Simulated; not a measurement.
# Zn: what a guessed cell relaxes into

Where does this trial cell of Zn go when cell and atoms are let free?

Program: an electronic-structure code. Level of theory: DFT PBE, scalar-relativistic, plane waves, PAW. These are calculated values, not measurements.

2 further runs of the same task are left out: 1 that didn't finish, 1 set aside as unsound or not needed.

### 1 The structure to begin with

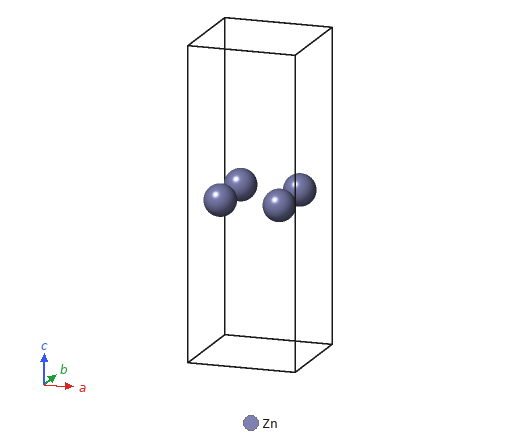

Start, viewed slightly off an axis; zinc blue.

Structure file:

```xyz
4
Lattice="4.8316 0.0000 0.0000 0.0000 4.8316 0.0000 0.0000 0.0000 14.0000" Properties=species:S:1:pos:R:3 pbc="T T F"
Zn    3.7468    3.7468    7.0000
Zn    1.0847    1.0847    7.0000
Zn    3.7468    1.0847    7.0000
Zn    1.0847    3.7468    7.0000
```

The cell is invented: random sheet by layer group and Wyckoff sites. Lengths come from tabulated atomic sizes and are only a guess.

Only a and b are periodic; c spans vacuum, so the box's volume, pressure and space group aren't properties of the sheet.

### 2 Probe: one point on a coarse mesh

The input, input.yaml:

```yaml
crystal:
  lattice:
    - [4.831559, 0.0, 0.0]
    - [0.0, 4.831559, 0.0]
    - [0.0, 0.0, 14.0]
  atoms:
    - { symbol: Zn, position: [0.77548836, 0.77548836, 0.5] }
    - { symbol: Zn, position: [0.22451164, 0.22451164, 0.5] }
    - { symbol: Zn, position: [0.77548836, 0.22451164, 0.5] }
    - { symbol: Zn, position: [0.22451164, 0.77548836, 0.5] }
  periodic: [true, true, false]
basis:
  ecutwfc: 420
kpoints:
  mp_grid: { grid: [4, 4, 1] }
hamiltonian:
  xc: pbe
scf:
  occupations: { method: gaussian, width: 0.1 }
  lower_state_search: "off"
output:
  forces: true
  stress: true
  eigenvalues: true
```

Run with:

```bash
$ dft run input.yaml --threads 1 --pin off --max-ram 2560MiB --backend cpu --events-out ev --progress --plain --runs-dir out
```

Log, cut to the lines that bear on the results:

```text
[...]
SCF converged after 8 iterations
Free energy (F): -13272.323786 eV
[...]
E sigma→0 (E₀):  -13272.304731 eV
Entropy (-TS):   -0.038110 eV (-9.527 meV/atom)
Fermi energy:    -4.344339 eV
[...]
--- Forces (eV/Å), atoms counted from 1 ---
  atom   1  Zn    -2.70679407    -2.70679407     0.00000000
  atom   2  Zn     2.70679407     2.70679407     0.00000000
  atom   3  Zn    -2.70679407     2.70679407     0.00000000
  atom   4  Zn     2.70679407    -2.70679407     0.00000000
[...]
--- 2D stress c σ (N/m, compression-positive) ---
        4.742807       0.000000       0.000000
        0.000000       4.742807       0.000000
        0.000000       0.000000       0.000000
  P = ½ c Tr σ = 4.7428 N/m
--- Band table (eV; the first three rows and the last of 6) ---
[...]
```

It took 17 s on 1 thread of Intel Xeon at 2.70GHz, shared host; peak memory 0.64 GiB.

Read-out: largest force 3.83 eV/Å, gap on this mesh none (metal). A guess like this is first relaxed loosely on the coarse mesh.

### 3 Rough relaxation on the coarse mesh

input.yaml, as its differences from that of step 2:

```diff
@@ -24 +24,6 @@
   eigenvalues: true
+relax:
+  adjacent_minimum: "off"
+  f_tol: 0.04
+  max_steps: 70
+  cell: { stress_2d_tol: 0.16 }
```

Run with:

```bash
$ dft run input.yaml --threads 1 --pin off --max-ram 2560MiB --backend cpu --events-out ev --progress --plain --runs-dir out
```

Log:

```text
Warning: crystal.periodic: the lattice vector that does not repeat stood 0.000° off the slab's normal, 14.000 Å along it as the deck builds it. The run solves the slab on a vector along the normal, 23.800 Å long, with every atom where it was (on the deck's vector they left 14.00 Å outside them, and the widest stretch free of ions among them is 0.00 Å). A fractional position that the run reports is one of the run's cell, which starts as this one, and not of the deck's: it goes into a deck with that cell's vectors. The slab on that cell runs as it stands in a deck that lists each atom with its symbol and moment, types crystal.periodic and leaves out crystal.checkpoint, crystal.saddle_side, crystal.structure_sha256, crystal.space_group, crystal.setting, crystal.reduce_to_primitive, crystal.supercell, crystal.defects and each atom's wyckoff. Where those keys changed the vectors of the plane, lay the indices of each lattice_plane and lattice_line anew on these rows. Along the normal they count this vector already. An outside_sphere can name other atoms there (type this run's as sites). In the order of the run's atom list the slab is: crystal.lattice: [[4.831559, 0.0, 0.0], [0.0, 4.831559, 0.0], [0.0, 0.0, 23.8]]; position: [0.77548836, 0.77548836, 0.29411764705882354]; position: [0.22451164, 0.22451164, 0.29411764705882354]; position: [0.77548836, 0.22451164, 0.29411764705882354]; position: [0.22451164, 0.77548836, 0.29411764705882354];
Warning: RAYON_NUM_THREADS=1 ignored (pool sized by the plan → 1); use --threads N
crystal.periodic: the lattice vector that does not repeat stood 0.000° off the slab's normal, 14.000 Å along it as the deck builds it. The run solves the slab on a vector along the normal, 23.800 Å long, with every atom where it was (on the deck's vector they left 14.00 Å outside them, and the widest stretch free of ions among them is 0.00 Å). A fractional position that the run reports is one of the run's cell, which starts as this one, and not of the deck's: it goes into a deck with that cell's vectors. The slab on that cell runs as it stands in a deck that lists each atom with its symbol and moment, types crystal.periodic and leaves out crystal.checkpoint, crystal.saddle_side, crystal.structure_sha256, crystal.space_group, crystal.setting, crystal.reduce_to_primitive, crystal.supercell, crystal.defects and each atom's wyckoff. Where those keys changed the vectors of the plane, lay the indices of each lattice_plane and lattice_line anew on these rows. Along the normal they count this vector already. An outside_sphere can name other atoms there (type this run's as sites). In the order of the run's atom list the slab is: crystal.lattice: [[4.831559, 0.0, 0.0], [0.0, 4.831559, 0.0], [0.0, 0.0, 23.8]]; position: [0.77548836, 0.77548836, 0.29411764705882354]; position: [0.22451164, 0.22451164, 0.29411764705882354]; position: [0.77548836, 0.22451164, 0.29411764705882354]; position: [0.22451164, 0.77548836, 0.29411764705882354];
Engine: dft, x86_64-unknown-linux-gnu
Pseudopotentials: kind: paw
Pseudopotential: Zn, paw, valence charge 12, recommended cutoff 420 eV (normal), Zn.paw
Functional definition: PBE
  parameter kappa = 0.804
  parameter beta = 0.06672455060314922
  exchange = pbe_x(kappa = kappa, mu = beta*pi^2/3)
  correlation = pbe_c(beta = beta)
Crystal: 4 atoms, lattice volume = 555.586 Å³
Basis set: ecut = 420 eV, 10867 PW (Γ), exchange–correlation on 72×72×320 points (8 copies of the dense FFT grid, shifted against one another)
Bands: 29, of which v1, the nominal top of the filled ones, is band 24 counted from 1 (23 counted from 0)
Symmetry: 16 space group operations
Space group: P4/mmm (ITA 123), of the structure as read, at distance tolerance 8.2e-5 Å
k-points: 6 of 16
Non-local potential: Zn, projectors of the file, l = 0: 2, l = 1: 2, l = 2: 3, l = 3: 1
PAW form: soft (Blöchl's): semilocal exchange-correlation on the pseudo side does not see the compensation charge
PAW one-centre angular grid: Zn, 590 points (default); XC on 64 Gauss nodes
Initial density: superposition of atomic densities (neutral atoms: chi_scale 0, normalization atom), corrected by the library's trained network
Initial wavefunctions: pseudopotential atomic-orbital guess
Functional: x = pbe(κ = 0.804, μ = 0.2195149727645171), c = pbe(β = 0.06672455060314922)
SCF iter   1: F=—  HF=-13272.343248 eV  |F-HF|=—  |Δ(HF+E_count)|=         —  Δρ=1.87e-3  dr2=7.57e-2  ethr=1.77e-3  ⟨swp⟩=15.7  Hψ=1349  notcnv=0
preconditioner: auto → LDOS  [insulator: Δε(μ)=0.191 eV  Ē_g=9.495 eV  σ=0.100 eV  W_gap=0.66  n_scr=48 (ndim 8)  ℏωp=10.9 eV  f_vac=0.806  D(μ)=4.89/eV (n_scr^D=8)  ε∞_Penn≈2.3  β→1.0]
SCF iter   2: F=—  HF=-13272.321127 eV  |F-HF|=—  |Δ(HF+E_count)|=   2.21e-2  Δρ=1.55e-3  dr2=7.36e-3  ethr=1.58e-4  ⟨swp⟩=3.0  Hψ=423  notcnv=0  defer=3
SCF iter   3: F=—  HF=-13272.332757 eV  |F-HF|=—  |Δ(HF+E_count)|=   1.16e-2  Δρ=2.48e-3  dr2=2.37e-2  ethr=1.53e-5  ⟨swp⟩=2.8  Hψ=465  notcnv=0  defer=3
SCF iter   4: F=—  HF=-13272.323589 eV  |F-HF|=—  |Δ(HF+E_count)|=   9.17e-3  Δρ=1.60e-4  dr2=1.31e-4  ethr=1.53e-5  ⟨swp⟩=2.2  Hψ=381  notcnv=0  defer=3
SCF iter   5: F=—  HF=-13272.323724 eV  |F-HF|=—  |Δ(HF+E_count)|=   1.35e-4  Δρ=5.55e-5  dr2=2.04e-5  ethr=2.72e-7  ⟨swp⟩=3.0  Hψ=466  notcnv=0  defer=3
SCF iter   6: F=—  HF=-13272.323781 eV  |F-HF|=—  |Δ(HF+E_count)|=   5.63e-5  Δρ=1.80e-5  dr2=2.01e-6  ethr=4.25e-8  ⟨swp⟩=2.7  Hψ=337  notcnv=0  defer=3
SCF iter   7: F=—  HF=-13272.323785 eV  |F-HF|=—  |Δ(HF+E_count)|=   4.25e-6  Δρ=5.92e-6  dr2=2.27e-7  ethr=4.19e-9  ⟨swp⟩=3.3  Hψ=434  notcnv=0  defer=3
SCF iter   8: F=-13272.323786 eV  HF=-13272.323785 eV  |F-HF|=1.10e-7  |Δ(HF+E_count)|=   4.73e-7  Δρ=1.09e-6  dr2=1.19e-8  ethr=2.08e-10  ⟨swp⟩=17.0  Hψ=1154  notcnv=0
the search or the solves at the SCF's close seem to have found levels that the self-consistency loop had missed (the run counts 1). By its estimate they hold under 1e-12 electrons; where the run keeps them, the occupations were computed again with them
SCF 1 converged in 8 iterations: F = -13272.323786 eV  dr2 = 1.19e-8
relax step   1: F+E_penalty+E_count = -13272.32378557 eV  Δ(F+E_penalty+E_count) = +0.000e0 eV  max|allowed force component| = 2.707e0 eV/Å  Δτ_max = 0.0000 Å  P = +4.743 N/m  Ω = 555.586 Å³  fix = [c, alpha, beta]  reactions: c +0.000 N/m  (8 SCF iters, dr2 threshold 1.00e-7 eV, accepted)
Crystal: 4 atoms, lattice volume = 545.784 Å³
Basis set: ecut = 420 eV, 10595 PW (Γ), exchange–correlation on 72×72×320 points (8 copies of the dense FFT grid, shifted against one another)
Initial density: handed on by an earlier stage of this run
Initial wavefunctions: those handed on with the density
iter 1 solved again at ethr=2.07e-5 eV; its pass at ethr=3.10e-3 eV (dr2=9.94e-3 eV) is discarded
SCF iter   1: F=—  HF=-13273.323301 eV  |F-HF|=—  |Δ(HF+E_count)|=         —  Δρ=1.32e-3  dr2=1.01e-2  ethr=2.07e-5  ⟨swp⟩=3.0  Hψ=1251  notcnv=0
preconditioner: auto → LDOS  [insulator: Δε(μ)=0.245 eV  Ē_g=9.650 eV  σ=0.100 eV  W_gap=0.65  n_scr=48 (ndim 8)  ℏωp=11.0 eV  f_vac=0.798  D(μ)=4.13/eV (n_scr^D=8)  ε∞_Penn≈2.3  β→1.0]
SCF iter   2: F=—  HF=-13273.320730 eV  |F-HF|=—  |Δ(HF+E_count)|=   2.57e-3  Δρ=5.37e-4  dr2=7.99e-4  ethr=2.07e-5  ⟨swp⟩=2.0  Hψ=327  notcnv=0
SCF iter   3: F=—  HF=-13273.322324 eV  |F-HF|=—  |Δ(HF+E_count)|=   1.59e-3  Δρ=8.74e-4  dr2=2.42e-3  ethr=1.66e-6  ⟨swp⟩=3.0  Hψ=444  notcnv=0
SCF iter   4: F=—  HF=-13273.321151 eV  |F-HF|=—  |Δ(HF+E_count)|=   1.17e-3  Δρ=1.14e-4  dr2=8.78e-5  ethr=1.66e-6  ⟨swp⟩=2.3  Hψ=334  notcnv=0
SCF iter   5: F=—  HF=-13273.321168 eV  |F-HF|=—  |Δ(HF+E_count)|=   1.73e-5  Δρ=2.62e-5  dr2=7.60e-6  ethr=1.83e-7  ⟨swp⟩=3.7  Hψ=444  notcnv=0
SCF iter   6: F=—  HF=-13273.321171 eV  |F-HF|=—  |Δ(HF+E_count)|=   2.72e-6  Δρ=1.72e-5  dr2=1.81e-6  ethr=1.58e-8  ⟨swp⟩=2.3  Hψ=357  notcnv=0
SCF iter   7: F=-13273.321171 eV  HF=-13273.321171 eV  |F-HF|=6.36e-7  |Δ(HF+E_count)|=   5.39e-7  Δρ=2.69e-6  dr2=5.59e-8  ethr=8.33e-10  ⟨swp⟩=8.2  Hψ=1231  notcnv=0
SCF 2 converged in 7 iterations: F = -13273.321171 eV  dr2 = 5.59e-8
relax step   2: F+E_penalty+E_count = -13273.32117119 eV  Δ(F+E_penalty+E_count) = -9.974e-1 eV  max|allowed force component| = 1.191e0 eV/Å  Δτ_max = 0.0986 Å  P = +2.482 N/m  Ω = 545.784 Å³  energy of the carried Pulay correction = +7.585e-4 eV  fix = [c, alpha, beta]  reactions: c +0.000 N/m  (7 SCF iters, dr2 threshold 4.00e-7 eV, accepted)
Crystal: 4 atoms, lattice volume = 544.833 Å³
Basis set: ecut = 420 eV, 10591 PW (Γ), exchange–correlation on 72×72×320 points (8 copies of the dense FFT grid, shifted against one another)
iter 1 solved again at ethr=3.47e-6 eV; its pass at ethr=3.10e-3 eV (dr2=1.67e-3 eV) is discarded
SCF iter   1: F=—  HF=-13273.564121 eV  |F-HF|=—  |Δ(HF+E_count)|=         —  Δρ=7.81e-4  dr2=1.41e-3  ethr=3.47e-6  ⟨swp⟩=4.2  Hψ=1272  notcnv=0
preconditioner: auto → LDOS  [insulator: Δε(μ)=0.262 eV  Ē_g=9.629 eV  σ=0.100 eV  W_gap=0.60  n_scr=48 (ndim 8)  ℏωp=11.0 eV  f_vac=0.800  D(μ)=3.92/eV (n_scr^D=8)  ε∞_Penn≈2.3  β→1.0]
SCF iter   2: F=—  HF=-13273.564303 eV  |F-HF|=—  |Δ(HF+E_count)|=   1.82e-4  Δρ=2.36e-4  dr2=3.21e-4  ethr=2.93e-6  ⟨swp⟩=2.2  Hψ=323  notcnv=0
SCF iter   3: F=—  HF=-13273.564430 eV  |F-HF|=—  |Δ(HF+E_count)|=   1.27e-4  Δρ=1.77e-4  dr2=1.73e-4  ethr=6.69e-7  ⟨swp⟩=2.8  Hψ=416  notcnv=0
SCF iter   4: F=—  HF=-13273.564403 eV  |F-HF|=—  |Δ(HF+E_count)|=   2.66e-5  Δρ=1.11e-4  dr2=4.93e-5  ethr=3.61e-7  ⟨swp⟩=2.7  Hψ=352  notcnv=0
SCF iter   5: F=—  HF=-13273.564389 eV  |F-HF|=—  |Δ(HF+E_count)|=   1.44e-5  Δρ=2.22e-5  dr2=5.32e-6  ethr=1.03e-7  ⟨swp⟩=2.8  Hψ=424  notcnv=0
SCF iter   6: F=—  HF=-13273.564396 eV  |F-HF|=—  |Δ(HF+E_count)|=   7.15e-6  Δρ=6.07e-6  dr2=5.06e-7  ethr=1.11e-8  ⟨swp⟩=2.3  Hψ=234  notcnv=0
SCF iter   7: F=-13273.564396 eV  HF=-13273.564396 eV  |F-HF|=2.43e-8  |Δ(HF+E_count)|=   6.38e-7  Δρ=1.16e-6  dr2=6.08e-9  ethr=8.33e-10  ⟨swp⟩=10.5  Hψ=1069  notcnv=0
SCF 3 converged in 7 iterations: F = -13273.564396 eV  dr2 = 6.08e-9
relax step   3: F+E_penalty+E_count = -13273.56439634 eV  Δ(F+E_penalty+E_count) = -2.432e-1 eV  max|allowed force component| = 9.488e-2 eV/Å  Δτ_max = 0.0695 Å  P = +1.877 N/m  Ω = 544.833 Å³  energy of the carried Pulay correction = +8.328e-4 eV  fix = [c, alpha, beta]  reactions: c +0.000 N/m  (7 SCF iters, dr2 threshold 4.00e-7 eV, accepted)
[... 16 lines left out ...]
relax step   4: F+E_penalty+E_count = -13273.66535568 eV  Δ(F+E_penalty+E_count) = -1.010e-1 eV  max|allowed force component| = 3.450e-2 eV/Å  Δτ_max = 0.0034 Å  P = +1.264 N/m  Ω = 570.390 Å³  energy of the carried Pulay correction = -1.121e-3 eV  fix = [c, alpha, beta]  reactions: c +0.000 N/m  (9 SCF iters, dr2 threshold 4.00e-7 eV, accepted)
[... 13 lines left out ...]
relax step   5: F+E_penalty+E_count = -13273.74607878 eV  Δ(F+E_penalty+E_count) = -8.072e-2 eV  max|allowed force component| = 1.226e-2 eV/Å  Δτ_max = 0.0012 Å  P = +0.051 N/m  Ω = 626.598 Å³  energy of the carried Pulay correction = -5.120e-3 eV  fix = [c, alpha, beta]  reactions: c +0.000 N/m  (8 SCF iters, dr2 threshold 4.00e-7 eV, accepted)
Initial wavefunctions: pseudopotential atomic-orbital guess (no wavefunctions were taken with the density)
iter 1 solved again at ethr=4.65e-7 eV; its pass at ethr=3.10e-3 eV (dr2=2.23e-4 eV) is discarded
SCF iter   1: F=—  HF=-13273.714501 eV  |F-HF|=—  |Δ(HF+E_count)|=         —  Δρ=5.03e-4  dr2=9.64e-5  ethr=4.65e-7  ⟨swp⟩=4.5  Hψ=1825  notcnv=0  defer=1
preconditioner: auto → LDOS  [insulator: Δε(μ)=0.407 eV  Ē_g=8.861 eV  σ=0.100 eV  W_gap=0.54  n_scr=60 (ndim 8)  ℏωp=10.3 eV  f_vac=0.807  D(μ)=3.44/eV (n_scr^D=6)  ε∞_Penn≈2.3  β→1.0]
SCF iter   2: F=—  HF=-13273.750956 eV  |F-HF|=—  |Δ(HF+E_count)|=   3.65e-2  Δρ=9.66e-5  dr2=6.56e-5  ethr=2.01e-7  ⟨swp⟩=3.3  Hψ=382  notcnv=0  defer=1
SCF iter   3: F=—  HF=-13273.750667 eV  |F-HF|=—  |Δ(HF+E_count)|=   2.90e-4  Δρ=1.06e-4  dr2=3.82e-5  ethr=1.37e-7  ⟨swp⟩=2.7  Hψ=334  notcnv=0  defer=1
SCF iter   4: F=—  HF=-13273.750788 eV  |F-HF|=—  |Δ(HF+E_count)|=   1.21e-4  Δρ=2.65e-5  dr2=5.31e-6  ethr=7.95e-8  ⟨swp⟩=3.2  Hψ=378  notcnv=0  defer=1
SCF iter   5: F=—  HF=-13273.750912 eV  |F-HF|=—  |Δ(HF+E_count)|=   1.24e-4  Δρ=5.43e-6  dr2=4.47e-7  ethr=1.11e-8  ⟨swp⟩=3.0  Hψ=349  notcnv=0  defer=1
SCF iter   6: F=—  HF=-13273.750930 eV  |F-HF|=—  |Δ(HF+E_count)|=   1.85e-5  Δρ=8.86e-7  dr2=1.42e-8  ethr=9.31e-10  ⟨swp⟩=2.3  Hψ=327  notcnv=0  defer=1
SCF iter   7: F=—  HF=-13273.750930 eV  |F-HF|=—  |Δ(HF+E_count)|=   1.60e-7  Δρ=3.14e-7  dr2=1.24e-9  ethr=2.96e-11  ⟨swp⟩=2.8  Hψ=373  notcnv=0  defer=1
SCF iter   8: F=-13273.750930 eV  HF=-13273.750930 eV  |F-HF|=1.06e-8  |Δ(HF+E_count)|=   6.19e-9  Δρ=5.86e-8  dr2=1.30e-11  ethr=1.00e-12  ⟨swp⟩=32.0  Hψ=1272  notcnv=0
the search or the solves at the SCF's close seem to have found levels that the self-consistency loop had missed (the run counts 1). By its estimate they hold under 1e-12 electrons; where the run keeps them, the occupations were computed again with them
SCF 6 converged in 8 iterations: F = -13273.750930 eV  dr2 = 1.30e-11
relax step   6: F+E_penalty+E_count = -13273.75093025 eV  Δ(F+E_penalty+E_count) = -4.851e-3 eV  max|allowed force component| = 1.221e-2 eV/Å  Δτ_max = 0.0000 Å  P = +0.051 N/m  Ω = 626.598 Å³  fix = [c, alpha, beta]  reactions: c +0.000 N/m  stress off target by 5.12e-2 N/m on what of the cell is left free  SCF on the basis re-selected at this cell (its energy is not comparable with the rows above)  (8 SCF iters)
basis re-selected at this cell: Δ(F+E_penalty+E_count) = -4.851e-3 eV, ΔP = +0.001 N/m vs the last step (what re-selecting the basis moved, of the pressure what is left beyond the Pulay correction that the steps carried, after the strain that the cell walked since its last selection, with what the two solves' SCF thresholds leave and, on support functions, any second-order correction that the steps lacked; it is no measure of the basis error at this ecutwfc). This SCF's stress stands 5.12e-2 N/m from its target on what of the cell is left free (relax.cell.stress_2d_tol is 1.60e-1 N/m) and its largest allowed force component is 1.22e-2 eV/Å (relax.f_tol is 4.00e-2 eV/Å): within both
SCF converged after 8 iterations
Free energy (F): -13273.750930 eV
Harris-Foulkes:  -13273.750930 eV  (|F-HF|=1.06e-8)
Internal energy: -13273.734521 eV  (E = F + TS)
E sigma→0 (E₀):  -13273.742726 eV
Entropy (-TS):   -0.016409 eV (-4.102 meV/atom)
Fermi energy:    -3.921670 eV
--- Per-component energies (eV) ---
  E_band       = -485.529736
  E_kinetic    = 520.193436
  E_local      = -49605.908554  (includes V_loc(G=0)·N_el)
  E_nonlocal   = 2442.390086
  E_hartree    = 23963.641414
  E_xc         = -546.338878
  E_vxc        = -203.608828  (∫ρ·V_xc dr)
  E_paw        = -7298.379976  (= ΣΔE_a)
  E_vpaw       = -1565.877083  (= ΣTr[D̂ρ^β])
  E_aug_tail   = -0.001418  (compensation charges beyond the density's cutoff)
  E_ewald      = 17250.669368
  E_smearing   = -0.016409  (= −TS)
  E_closure    = -0.000000  (closes the sum)
  Σ components = -13273.750930   (vs F -13273.750930, Δ=0.00e0)
--- Forces (eV/Å), atoms counted from 1 ---
  atom   1  Zn    -0.01221062    -0.01221062     0.00000000
  atom   2  Zn     0.01221062     0.01221062     0.00000000
  atom   3  Zn    -0.01221062     0.01221062     0.00000000
  atom   4  Zn     0.01221062    -0.01221062     0.00000000
  max |Σ_I F_I| component: 5.20e-18 eV/Å
--- 2D stress c σ (N/m, compression-positive) ---
        0.051187       0.000000       0.000000
        0.000000       0.051187       0.000000
        0.000000       0.000000       0.000000
  P = ½ c Tr σ = 0.0512 N/m
--- Band table (eV; the first three rows and the last of 6) ---
  k-point 0: bands = ["-11.7140", "-11.4783", "-11.3830", "-11.3068", "-11.3068", "-11.0795", "-11.0795", "-10.9267", "-10.9267", "-10.5790", "-10.5790", "-10.4864", "-10.4746", "-10.4746", "-10.4611", "-10.4611", "-10.4117", "-10.4117", "-10.2095", "-10.0851", "-9.9108", "-4.7441", "-4.7441", "-4.3662", "-4.3662", "-4.3402", "-0.6289", "-0.2316", "-0.2316"]
  k-point 1: bands = ["-11.5486", "-11.3420", "-11.3394", "-11.2854", "-11.1291", "-11.0571", "-11.0003", "-10.9491", "-10.8565", "-10.7232", "-10.5675", "-10.5657", "-10.5266", "-10.5248", "-10.4930", "-10.4538", "-10.4508", "-10.4190", "-10.2655", "-10.0734", "-9.8940", "-7.2529", "-4.2868", "-4.1131", "-3.9265", "-1.7917", "-1.3681 (-1.3681°)", "-1.1313", "-0.9624"]
  k-point 2: bands = ["-11.4240", "-11.4226", "-11.0285", "-11.0246", "-11.0035", "-11.0027", "-10.8748", "-10.8697", "-10.7970", "-10.7937", "-10.7402", "-10.7354", "-10.6817", "-10.6787", "-10.4366", "-10.4362", "-10.3991", "-10.3966", "-10.3521", "-10.3501", "-9.0722", "-9.0627", "-3.2977", "-3.2889", "-3.0602", "-3.0506", "-2.7550", "-2.7484", "0.7683"]
  k-point 5: bands = ["-10.8859", "-10.8827", "-10.8827", "-10.8794", "-10.8354", "-10.8315", "-10.8315", "-10.8276", "-10.7837", "-10.7817", "-10.7817", "-10.7797", "-10.6935", "-10.6916", "-10.6916", "-10.6899", "-10.6692", "-10.6669", "-10.6669", "-10.6646", "-7.6955", "-7.6855", "-7.6855", "-7.6756", "-1.2208", "-1.2145", "-1.2145", "-1.2083", "2.1774"]
  ° read free of the cell's end (the report's vacuum.weakly_bound_levels)
--- Relaxed structure (5 steps of the walk, 5 accepted, 1 SCFs on fresh bases) ---
  F+E_penalty+E_count = -13273.75093025 eV   max|allowed force component| = 1.221e-2 eV/Å   (the final SCF, on the basis selected at the relaxed cell)
  cell:  # Å, volume = 626.5977 Å³
    - [5.131046130592755, 0.0, 0.0]
    - [0.0, 5.131046130592755, 0.0]
    - [0.0, 0.0, 23.8]
  atoms:
    - { symbol: Zn, position: [0.7502191307965089, 0.7502191307965089, 0.2941176470588235] }
    - { symbol: Zn, position: [0.2497808692034912, 0.24978086920349116, 0.2941176470588235] }
    - { symbol: Zn, position: [0.7502191307965089, 0.2497808692034912, 0.2941176470588235] }
    - { symbol: Zn, position: [0.2497808692034912, 0.7502191307965089, 0.2941176470588235] }
```

Wall time 78 s (1 thread of Intel Xeon at 2.70GHz, shared host); peak memory 0.67 GiB.

Relaxation path:

```
step  energy from step 1 (eV/cell)  largest force component (eV/Å)  area (Å²)
   1                        0.0000                          2.7068     23.344
   2                       -0.9974                          1.1905     22.932
   3                       -1.2406                          0.0949     22.892
   4                       -1.3416                          0.0345     23.966
   5                       -1.4223                          0.0123     26.328
   6                       -1.4271                          0.0122     26.328
```

Step 1 is the start. The plane-wave basis is chosen anew at step 6, where the geometry repeats and the energy can jump. The program itself set the box along c to 23.8 Å, to cut off the images.

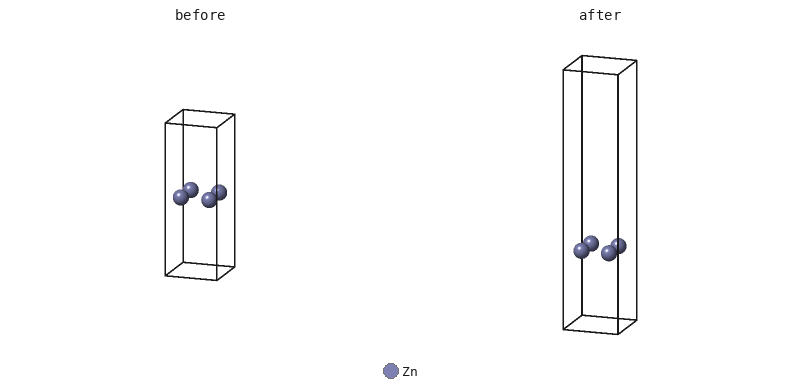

The sheet before (left) and after (right) the relaxation, at one scale.

```
                                                 before            after
                                 a (Å)            4.832            5.131
                                 b (Å)            4.832            5.131
                                 γ (°)             90.0             90.0
                        area (Å²/atom)             5.84             6.58
thickness between outermost nuclei (Å)             0.00             0.00
                 shortest distance (Å)            2.169            2.563
                           layer group  p4/mmm (No. 61)  p4/mmm (No. 61)
```

[end of part 1 of 4]
